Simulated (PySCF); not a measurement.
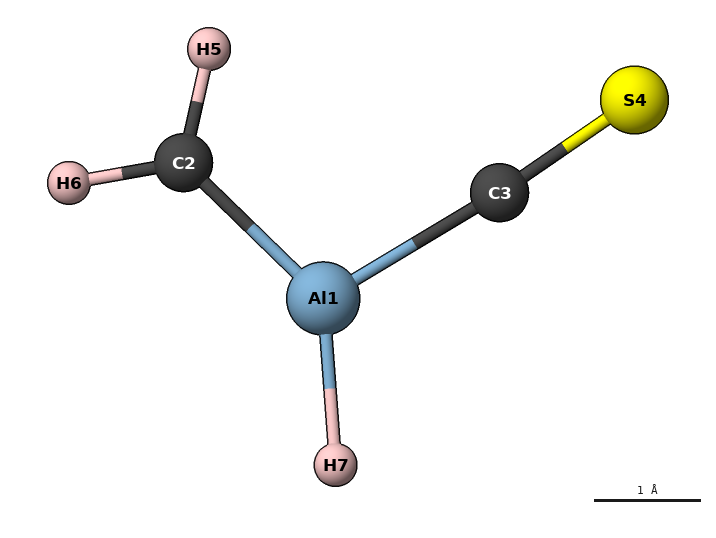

Atoms carry their numbers in the input. The computed structure is the end point of a PBE-D4/def2-SVP optimisation. No frequency run is at hand to confirm it as a minimum.

Q: Describe the coordination of atom 3.

A: C3 has 2 neighbours (Al1 at 1.95, S4 at 1.55 Å); the arrangement is linear.

Q: Describe the coordination of atom 1.

A: Al1 has 3 neighbours (C2 at 1.87, C3 at 1.95, H7 at 1.59 Å); the arrangement is trigonal planar.

Q: Describe the coordination of atom 2.

A: C2 has 3 neighbours (Al1 at 1.87, H5 at 1.11, H6 at 1.11 Å); the arrangement is trigonal planar.

Timing: the calculation behind this (7 atoms in its input) needed 81 s (wall time) on 2 threads of Intel Xeon 6975P-C. The host was shared with other jobs.
